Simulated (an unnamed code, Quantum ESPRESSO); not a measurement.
## CdS (Hawleyite): third-order response

Which lines does CdS (Hawleyite) show in Raman and infrared spectra?

Main program and level: Quantum ESPRESSO 8.0 development, patched; DFT LDA, scalar-relativistic, plane waves, PseudoDojo norm-conserving pseudopotentials.

## (1) The starting structure

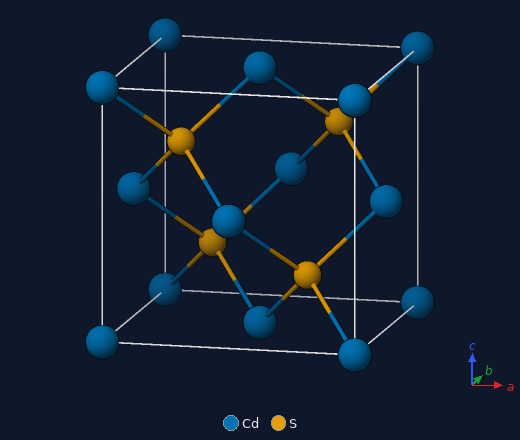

The starting structure, seen slightly off an axis (cadmium blue, sulfur orange). This picture shows the conventional cell, with its axes. Bonds to atoms that aren't drawn are left out. Some periodic images of atoms are drawn too.

As a file:

```cif
data_structure
_symmetry_space_group_name_H-M 'P 1'
_symmetry_Int_Tables_number 1
_cell_length_a 4.1246
_cell_length_b 4.1246
_cell_length_c 4.1246
_cell_angle_alpha 60.000
_cell_angle_beta 60.000
_cell_angle_gamma 60.000
_cell_volume 49.62
loop_
_atom_site_label
_atom_site_type_symbol
_atom_site_fract_x
_atom_site_fract_y
_atom_site_fract_z
_atom_site_occupancy
Cd1 Cd 0.00000 0.00000 0.00000 1
S2 S 0.25000 0.25000 0.25000 1
```

## (2) A first look

A cheap run with smearing and empty bands tells whether the crystal has a gap, which decides between fixed occupations and smearing later on.

Contents of probe.in:

```
&control
   calculation = 'scf'
   prefix = 'x'
   outdir = './tmp'
   pseudo_dir = './pseudo'
   tprnfor = .true.
   tstress = .true.
   verbosity = 'high'
/
&system
   ibrav = 2
   celldm(1) = 11.02277248
   nat = 2
   ntyp = 2
   ecutwfc = 94.0
   occupations = 'smearing'
   smearing = 'gaussian'
   degauss = 0.01
/
&electrons
   conv_thr = 1.0d-07
   mixing_beta = 0.7
   electron_maxstep = 100
/
ATOMIC_SPECIES
 Cd    112.4140  Cd.upf
 S      32.0600  S.upf
ATOMIC_POSITIONS crystal
 Cd     0.000000000   0.000000000   0.000000000
 S      0.250000000   0.250000000   0.250000000
K_POINTS automatic
 6 6 6 0 0 0
```

Started as:

```
$ OMP_NUM_THREADS=1 mpirun -n 8 pw.x -nk 8 -in probe.in > probe.out
```

Log:

```text
[banners, grids, parts of the stress and lines that vanish by symmetry left out]
Program PWSCF v.8.0dev
     In Cd.upf r*V + 2Z of the local potential adds  1.5E-02 Ry bohr^3 between 6 and 10 bohr.
     Times the mean valence density, that enters the energy per atom
[...]
kinetic-energy cutoff     =      94.0000  Ry
     charge density cutoff     =     376.0000  Ry
     scf convergence threshold =      1.0E-07
[...]
Exchange-correlation= SLA-PW-NOGX-NOGC
                           (   1   4   0   0   0   0   0)
[...]
24 Sym. Ops. (no inversion) found
[...]
(     0          1          0      )
                  (     0          0          1      )
[...]
(  0.0000000  1.0000000  0.0000000 )
                  (  0.0000000  0.0000000  1.0000000 )
[...]
(     1          0         -1      )
[...]
(  0.0000000  1.0000000  0.0000000 )
[...]
(    -1          0          1      )
                  (    -1          0          0      )
[...]
(  0.0000000  0.0000000  1.0000000 )
                  (  0.0000000 -1.0000000  0.0000000 )
[...]
number of k points=    16  Gaussian smearing, width (Ry)=  0.0100
[...]
End of self-consistent calculation
[...]
the Fermi energy is     7.1472 ev
!    total energy              =    -372.77598367 Ry
[...]
convergence has been achieved in   7 iterations
[...]
atom    1 type  1   force =    -0.00000000   -0.00000000   -0.00000000
     atom    2 type  2   force =     0.00000000    0.00000000    0.00000000
[...]
Total force =     0.000000     Total SCF correction =     0.000000
[...]
total   stress  (Ry/bohr**3)                   (kbar)     P=      -27.33
[...]
XML data file, charge density, pseudopotentials, collected wavefunctions

   JOB DONE.
```

Wall time 4.3 s (8 MPI ranks of Arm Neoverse V1, shared host).

Numbers from this step:

| Quantity | Value |
| --- | --- |
| volume per atom | 24.81 Å³ |
| pressure | -2.733 GPa |
| gap on the k-mesh | 0.8604 eV |

A gap of 0.86 eV opens on this mesh, so the crystal is taken as an insulator; the start stands at -2.7 GPa.

## (3) Relaxing the cell and atoms

The harmonic expansion starts where the forces on the atoms vanish, and stress shifts the frequencies, so cell and atoms are relaxed with tight thresholds.

Contents of relax.in:

```
&control
   calculation = 'vc-relax'
   prefix = 'x'
   outdir = './tmp'
   pseudo_dir = './pseudo'
   tprnfor = .true.
   tstress = .true.
   forc_conv_thr = 2.0d-05
   etot_conv_thr = 1.0d-07
   nstep = 40
/
&system
   ibrav = 2
   celldm(1) = 11.02277248
   nat = 2
   ntyp = 2
   ecutwfc = 94.0
   occupations = 'fixed'
   nbnd = 15
/
&electrons
   conv_thr = 1.0d-11
   mixing_beta = 0.7
   electron_maxstep = 100
/
&ions
/
&cell
   press_conv_thr = 0.2
/
ATOMIC_SPECIES
 Cd    112.4140  Cd.upf
 S      32.0600  S.upf
ATOMIC_POSITIONS crystal
 Cd     0.000000000   0.000000000   0.000000000
 S      0.250000000   0.250000000   0.250000000
K_POINTS automatic
 8 8 8 0 0 0
```

Started as:

```
$ OMP_NUM_THREADS=1 mpirun -n 8 pw.x -nk 8 -in relax.in > relax.out
```

Log:

```text
[banners, grids, parts of the stress and lines that vanish by symmetry left out]
[banner, memory and clock lines left out]
Program PWSCF v.8.0dev

[...]
kinetic-energy cutoff     =      94.0000  Ry
     charge density cutoff     =     376.0000  Ry
     scf convergence threshold =      1.0E-11
[...]
energy convergence thresh.=      1.0E-07
     force convergence thresh. =      2.0E-05
     press convergence thresh. =      2.0E-01
     Exchange-correlation= SLA-PW-NOGX-NOGC
                           (   1   4   0   0   0   0   0)
[...]
24 Sym. Ops. (no inversion) found
[...]
number of k points=    29
[...]
End of self-consistent calculation
[...]
highest occupied, lowest unoccupied level (ev):     6.7030    7.5652
!    total energy              =    -372.77619835 Ry
[...]
convergence has been achieved in  10 iterations
[...]
atom    1 type  1   force =    -0.00000000    0.00000000    0.00000000
     atom    2 type  2   force =     0.00000000    0.00000000   -0.00000000
     Total force =     0.000000     Total SCF correction =     0.000000
[...]
total   stress  (Ry/bohr**3)                   (kbar)     P=      -27.15
[...]
number of bfgs steps    =   0
[...]
CELL_PARAMETERS (alat= 11.02277248)
[...]
ATOMIC_POSITIONS (crystal)
Cd               0.0000000000        0.0000000000        0.0000000000
S                0.2500000000        0.2500000000        0.2500000000
[...]
New effective cutoffs (rho, wfc):  379.10   94.87
[...]
End of self-consistent calculation
[...]
highest occupied, lowest unoccupied level (ev):     6.9028    7.7943
!    total energy              =    -372.77691443 Ry
[...]
convergence has been achieved in   7 iterations
[...]
atom    1 type  1   force =    -0.00000000    0.00000000   -0.00000000
     atom    2 type  2   force =     0.00000000    0.00000000    0.00000000
     Total force =     0.000000     Total SCF correction =     0.000000
[...]
total   stress  (Ry/bohr**3)                   (kbar)     P=      -18.42
[...]
number of bfgs steps    =   1
[...]
CELL_PARAMETERS (alat= 11.02277248)
[...]
ATOMIC_POSITIONS (crystal)
Cd              -0.0000000000       -0.0000000000        0.0000000000
S                0.2500000000        0.2500000000        0.2500000000
[...]
New effective cutoffs (rho, wfc):  384.43   96.21
[...]
End of self-consistent calculation
[...]
highest occupied, lowest unoccupied level (ev):     7.2106    8.1460
!    total energy              =    -372.77744919 Ry
[...]
convergence has been achieved in   8 iterations
[...]
atom    1 type  1   force =    -0.00000000   -0.00000000   -0.00000000
     atom    2 type  2   force =     0.00000000    0.00000000    0.00000000
     Total force =     0.000000     Total SCF correction =     0.000000
[...]
total   stress  (Ry/bohr**3)                   (kbar)     P=       -4.34
[...]
number of bfgs steps    =   2
[...]
CELL_PARAMETERS (alat= 11.02277248)
[...]
ATOMIC_POSITIONS (crystal)
[...]
New effective cutoffs (rho, wfc):  386.06   96.61
[...]
End of self-consistent calculation
[...]
highest occupied, lowest unoccupied level (ev):     7.3058    8.2544
!    total energy              =    -372.77747833 Ry
[...]
convergence has been achieved in   8 iterations
[...]
atom    1 type  1   force =     0.00000000   -0.00000000   -0.00000000
     atom    2 type  2   force =     0.00000000   -0.00000000   -0.00000000
     Total force =     0.000000     Total SCF correction =     0.000000
[...]
total   stress  (Ry/bohr**3)                   (kbar)     P=        0.18
[...]
number of bfgs steps    =   3
[...]
CELL_PARAMETERS (alat= 11.02277248)
[...]
ATOMIC_POSITIONS (crystal)
[...]
New effective cutoffs (rho, wfc):  385.99   96.60
[...]
End of self-consistent calculation
[...]
highest occupied, lowest unoccupied level (ev):     7.3020    8.2501
!    total energy              =    -372.77747837 Ry
[...]
convergence has been achieved in   5 iterations
[...]
atom    1 type  1   force =     0.00000000   -0.00000000   -0.00000000
     atom    2 type  2   force =     0.00000000    0.00000000   -0.00000000
     Total force =     0.000000     Total SCF correction =     0.000000
[...]
total   stress  (Ry/bohr**3)                   (kbar)     P=       -0.00
[...]
bfgs converged in   5 scf cycles and   4 bfgs steps
[...]
End of BFGS Geometry Optimization
     Final enthalpy           =    -372.7774783739 Ry
     File ./tmp/x.bfgs deleted, as requested
[...]
CELL_PARAMETERS (alat= 11.02277248)
[...]
ATOMIC_POSITIONS (crystal)
Cd              -0.0000000000       -0.0000000000        0.0000000000
S                0.2500000000        0.2500000000        0.2500000000
[...]
Final scf calculation at the relaxed structure.
[...]
kinetic-energy cutoff     =      94.0000  Ry
     charge density cutoff     =     376.0000  Ry
     scf convergence threshold =      1.0E-13
[...]
press convergence thresh. =      2.0E-01
     Exchange-correlation= SLA-PW-NOGX-NOGC
                           (   1   4   0   0   0   0   0)
[...]
24 Sym. Ops. (no inversion) found
[...]
number of k points=    29
[...]
End of self-consistent calculation
[...]
highest occupied, lowest unoccupied level (ev):     7.3020    8.2501
!    total energy              =    -372.77722194 Ry
[...]
convergence has been achieved in  11 iterations
[...]
atom    1 type  1   force =    -0.00000000   -0.00000000    0.00000000
     atom    2 type  2   force =     0.00000000    0.00000000   -0.00000000
     Total force =     0.000000     Total SCF correction =     0.000000
[...]
total   stress  (Ry/bohr**3)                   (kbar)     P=       -1.66
[...]
XML data file, charge density, pseudopotentials, collected wavefunctions
```

Run time: 38 s. Hardware: 8 MPI ranks.

The steps of the relaxation:

| step | energy less that of the first step (eV) | largest force (eV/Å) | pressure (GPa) | volume (Å³) |
| --- | --- | --- | --- | --- |
| 1 | 0.0000 | 0.0000 | -2.71 | 49.62 |
| 2 | -0.0097 | 0.0000 | -1.84 | 48.93 |
| 3 | -0.0170 | 0.0000 | -0.43 | 47.92 |
| 4 | -0.0174 | 0.0000 | 0.02 | 47.61 |
| 5 | -0.0174 | 0.0000 | 0.00 | 47.63 |
| 6 | -0.0139 | 0.0000 | -0.17 | 47.63 |

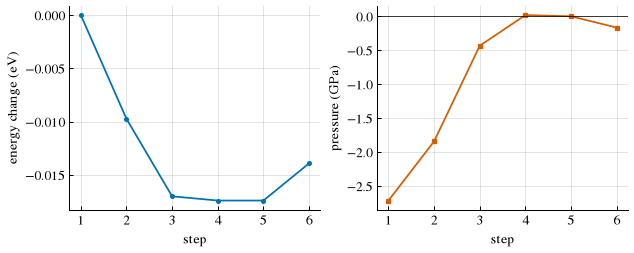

Energy and pressure along the relaxation.

| conventional cell, symmetrised | before | after | change |
| --- | --- | --- | --- |
| a (Å) | 5.833 | 5.754 | -1.4 % |
| b (Å) | 5.833 | 5.754 | -1.4 % |
| c (Å) | 5.833 | 5.754 | -1.4 % |
| volume (Å³/atom) | 24.81 | 23.81 | -4.0 % |

Final coordinates:

```
CELL_PARAMETERS angstrom
-2.87700 0.00000 2.87700
0.00000 2.87700 2.87700
-2.87700 2.87700 0.00000
ATOMIC_POSITIONS crystal
Cd 0.00000 0.00000 0.00000
S 0.25000 0.25000 0.25000
```

The last row of the table of steps is pw.x's closing run on a basis chosen anew for the final cell, so its energy can jump.

Read from the output:

- volume per atom: 23.81 Å³
- pressure: -0.1660 GPa
- gap on the k-mesh: 0.9481 eV

The volume changes by -4.0 % from the cell with which this run began.

## (4) Self-consistent run for the response

Perturbation theory inherits every error of the wavefunctions, so the threshold is set near the limit of the arithmetic. With a gap, occupations are fixed, which also allows the response to an electric field.

Contents of scf.in:

```
&control
   calculation = 'scf'
   prefix = 'x'
   outdir = './tmp'
   pseudo_dir = './pseudo'
   tprnfor = .true.
   tstress = .true.
/
&system
   ibrav = 2
   celldm(1) = 10.87347432
   nat = 2
   ntyp = 2
   ecutwfc = 94.0
   occupations = 'fixed'
   nbnd = 15
/
&electrons
   conv_thr = 1.0d-12
   mixing_beta = 0.7
   electron_maxstep = 100
/
ATOMIC_SPECIES
 Cd    112.4140  Cd.upf
 S      32.0600  S.upf
ATOMIC_POSITIONS crystal
 Cd     0.000000000   0.000000000   0.000000000
 S      0.250000000   0.250000000   0.250000000
K_POINTS automatic
 8 8 8 0 0 0
```

Started as:

```
$ OMP_NUM_THREADS=1 mpirun -n 8 pw.x -nk 8 -in scf.in > scf.out
```

Log:

```text
[banners, grids, parts of the stress and lines that vanish by symmetry left out]
[banner, memory and clock lines left out]
Program PWSCF v.8.0dev

[...]
kinetic-energy cutoff     =      94.0000  Ry
     charge density cutoff     =     376.0000  Ry
     scf convergence threshold =      1.0E-12
[...]
Exchange-correlation= SLA-PW-NOGX-NOGC
                           (   1   4   0   0   0   0   0)
[...]
24 Sym. Ops. (no inversion) found
[...]
number of k points=    29
[...]
End of self-consistent calculation
[...]
highest occupied, lowest unoccupied level (ev):     7.3020    8.2501
!    total energy              =    -372.77722194 Ry
[...]
convergence has been achieved in  10 iterations
[...]
atom    1 type  1   force =     0.00000000    0.00000000   -0.00000000
     atom    2 type  2   force =    -0.00000000   -0.00000000    0.00000000
     Total force =     0.000000     Total SCF correction =     0.000000
[...]
total   stress  (Ry/bohr**3)                   (kbar)     P=       -1.66
[...]
XML data file, charge density, pseudopotentials, collected wavefunctions
```

Run time: 7.3 s. Hardware: 8 MPI ranks.

The cell stands at -0.17 GPa, close enough for phonons.

[end of part 1 of 3]

[Host names and launcher messages were left out of these logs when they were recorded.]

[Logs are printed without paths, hosts, clocks, repeated set-up lines and the standing remarks that a program may print on its own settings, such as how far it seeks lower states.]

[Hosts, paths, dates, database ids (printed as entryN), source tags and the programs' standing remarks are cut or masked in the printed files.]
